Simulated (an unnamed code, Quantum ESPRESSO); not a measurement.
# 2H-MoS2, 1 layer against a metal electrode: the electrode's level over the Fermi level at a withheld member of a series

How the rows were computed: Quantum ESPRESSO 7.5, PBE, GBRV ultrasoft. The slab is relaxed neutral under PBE-D3(BJ), then held. ESM with bc3: vacuum below and a metal electrode about 6 Å above the top atoms. Fermi-Dirac smearing of 0.004 Ry and a dense mesh. Charges are set per cell from the starting area. The series steps the charge of the slab (positive: electrons removed).

| charge of the slab | electrode's level over the Fermi level (eV) |
| --- | --- |
| 1 ×10¹³ e/cm² | 6.773 |
| 2 ×10¹³ e/cm² | 7.743 |
| 3 ×10¹³ e/cm² | 8.698 |
| 4.5 ×10¹³ e/cm² | 10.126 |
| 6 ×10¹³ e/cm² | 11.552 |
| 7 ×10¹³ e/cm² | 12.501 |

One more run was made and is withheld. What is the electrode's level over the Fermi level at 8 ×10¹³ e/cm²?

By hand: The rows at 6 ×10¹³ e/cm² and 7 ×10¹³ e/cm² give a slope of (12.501 − (11.552))/(7 − (6)) = 0.949, so a straight line gives 13.450 eV. A parabola through these and the row at 4.5 ×10¹³ e/cm² gives 13.449 eV.

**The withheld run.** 13.452 eV. The line misses by −0.002 and the parabola by −0.003 eV. Both misses are under 5 % of the step from the nearer row.

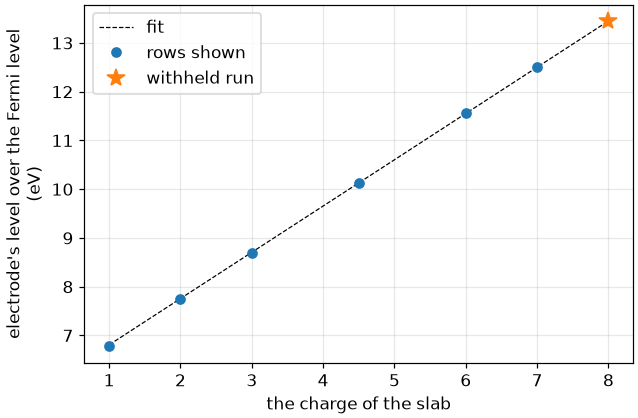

The rows shown, the fit and the withheld run.

Caveats: Vacuum fills the gap; ions don't answer the charge; added electrons can spill towards the electrode at the most negative charges. Charges count on the starting cell, which the relaxation changed by some per cent. Members without a usable value, or on the other side of zero field or charge, are not listed.

Wall times in the study that this comes from, which may hold more runs than are used here (Quantum ESPRESSO's pw.x, SCF, PBE, MoS2, 3 atoms, k-mesh 24×24×1, cutoff 40 Ry): 10 runs, 71 s to 2.4 min each, on 4 MPI ranks of Intel Xeon at 2.70GHz, shared host.
